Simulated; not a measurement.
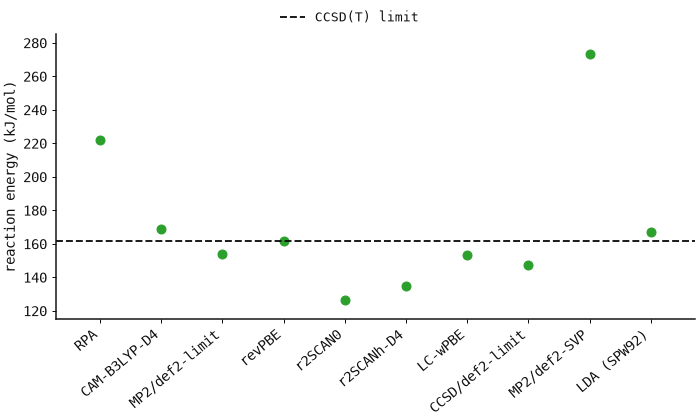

Electronic reaction energy of CF₃⁻ (F[C-](F)F) → CF₃ (F[C](F)F) [doublet] (SMILES in brackets) at several levels (functionals in def2-TZVPP, with diffuse functions for anions, unless a basis is named), isolated molecules at PBE0-D4 triple-zeta geometries, minima by their frequencies, no zero-point or thermal terms. The line is frozen-core CCSD(T) at the basis limit (MP2 extrapolated from triple and quadruple zeta, plus CCSD(T) less MP2 in a smaller set). RPA holds a correlation term that converges slowly with the basis, so part of the distance to the limit is basis error. No dispersion term is added to revPBE, r2SCAN0 and LC-wPBE. The distance of MP2/def2-SVP to the limit includes basis error. The limit lies 14.5 kJ/mol from CCSD(T)/def2-TZVPP, so the line itself is uncertain by a part of that.

What do zero-point energy and temperature add?

Zero-point change 7.8 kJ/mol; at 298.15 K and 1 bar the CCSD(T) limit plus thermal terms gives an enthalpy of reaction of 168.8 and a free energy of 168.3 kJ/mol (harmonic PBE0-D4 modes, ideal gas).

Which level comes closest to the line (CCSD(T) limit), and which misses most?

Closest revPBE (161.5 kJ/mol), against 161.7 kJ/mol; farthest MP2/def2-SVP (273.4 kJ/mol).
